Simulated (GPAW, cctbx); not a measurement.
# What bonds do to a routine refinement of ScS

ScS (space group Fm3̄m, No. 225), with a = 5.215 Å. X-ray intensities were simulated from a density by PBE in GPAW (a 450 eV cutoff and 6 × 6 × 6 k-points), with known thermal motion and noise (60,000 counts for the strongest reflection, and 1.5 % on top), and then refined in cctbx with spherical atoms, as is usual. The goodness of fit tells how far the misfit exceeds the noise, for three ranges of the data; d is the spacing of the reflecting planes.

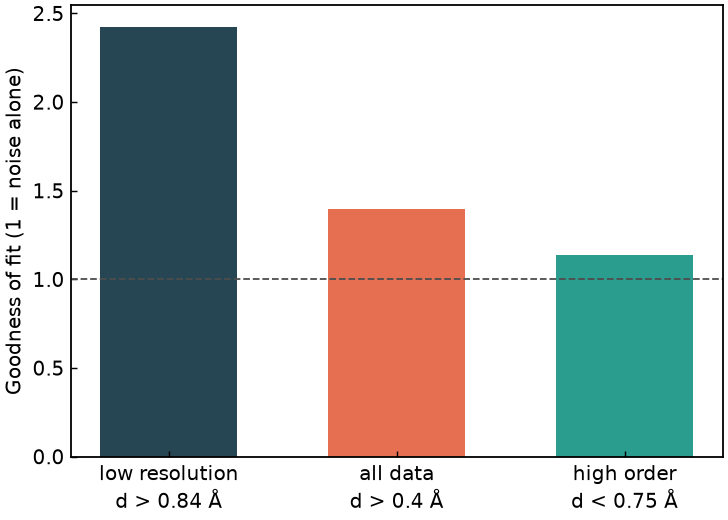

With the low-resolution data alone the goodness of fit is 2.4, with the high-order data 1.1. The shared and shifted outer electrons show at low angles; at high angles the cores do nearly all of the scattering, and they stay spherical. In all three fits the displacement parameters stay within 5 % or three standard uncertainties of the true ones.

```
          data  unique reflections  goodness of fit  R1 (%)
low resolution                  15             2.42    0.39
      all data                  84             1.40    0.34
    high order                  65             1.14    0.33
```

Wall times of the underlying runs (ScS), on shared hosts:

| program | run | level | atoms | k-mesh | cutoff | hardware | runs | wall time |
| --- | --- | --- | --- | --- | --- | --- | --- | --- |
| GPAW | SCF and density | PBE | 2 | 6×6×6 | 450 eV | 4 MPI ranks of Arm Neoverse N1 | 1 | 8.2 s |
| cctbx | simulated reflections | – | – | – | – | 1 thread of Arm Neoverse N1 | 1 | 0.38 s |
| cctbx | refinement | – | – | – | – | 1 thread of Arm Neoverse N1 | 3 | 0.57 to 0.63 s each |

Each time is that of one step. Some steps read the files of earlier runs, which need not all be listed here.
